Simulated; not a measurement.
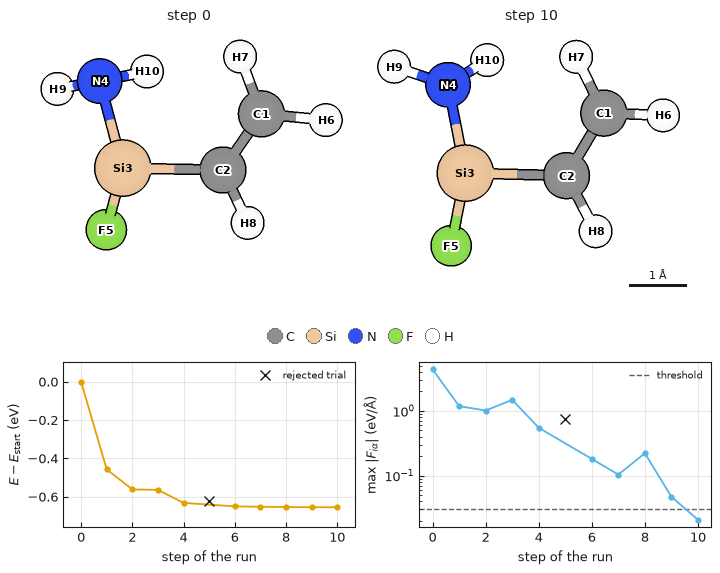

First and last geometry of a relaxation of C2H5FNSi (multiplicity 2) (coarse preliminary run), with the history of the run. A ball-and-stick model, seen at a tilt.

The start comes from a force field.

All numbers below come from UKS PBE-D4/def2-SVP. Set-up: force threshold 0.03 eV/Å; at most 200 steps.

> What do the curves and the structures tell?

It converged. After 9 accepted moves (10 points after the start) the energy has fallen by 0.654 eV. The largest force component goes from 4.4 to 0.021 eV/Å. The line search rejected the trial step at point 5 of the run, counted from 0. The largest move after the best rigid fit is that of H9, 0.54 Å. By element the largest moves are H 0.54 Å, F 0.29 Å, Si 0.18 Å, N 0.17 Å, C 0.10 Å. Near-neighbour distances that change, for instance: N4–H10 1.088 → 1.025 Å, C2–H8 1.044 → 1.106 Å, C2–Si3 1.803 → 1.864 Å, Si3–F5 1.597 → 1.657 Å. Bond angles that change, for instance: Si3–N4–H10 102.7° → 120.3°, Si3–N4–H9 109.4° → 121.7°, H9–N4–H10 99.4° → 111.7°. The run took 17 s on 4 threads of Arm Neoverse V2, on a shared host.

| step | E − E(0), eV | largest force component, eV/Å | note |
| --- | --- | --- | --- |
| 0 | 0.0000 | 4.3940 |  |
| 1 | -0.4568 | 1.1836 |  |
| 2 | -0.5615 | 1.0135 |  |
| 3 | -0.5636 | 1.4791 |  |
| 4 | -0.6316 | 0.5489 |  |
| 5 | -0.6195 | 0.7538 | rejected |
| 6 | -0.6498 | 0.1808 |  |
| 7 | -0.6518 | 0.1038 |  |
| 8 | -0.6534 | 0.2212 |  |
| 9 | -0.6543 | 0.0470 |  |
| 10 | -0.6544 | 0.0207 |  |
